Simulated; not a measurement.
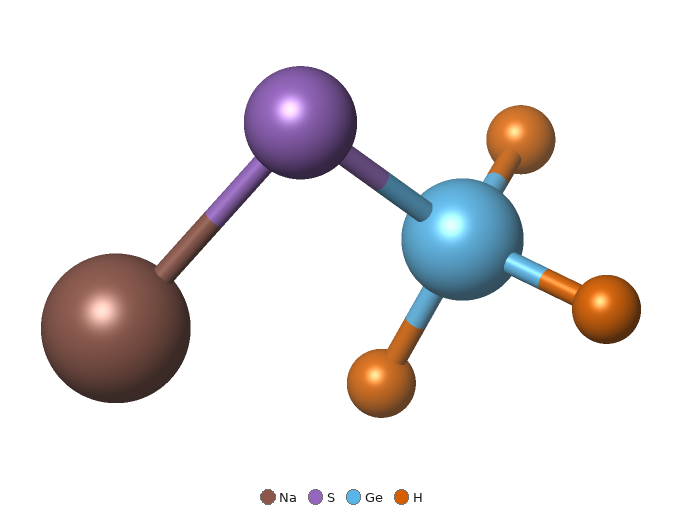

Computed geometry: PBE-D4/def2-SVP optimisation. No frequency run is at hand to confirm it as a minimum. Properties computed with RKS PBE-D4/def2-SVP.

Computed properties:

The species is GeH₃NaS.
- dipole moment: 7.53 D

Timing: the run behind this (6 atoms in its input) took 27 s of wall time on 2 threads of Arm Neoverse V1. The host was shared, so the time is rough. The program was a development build.
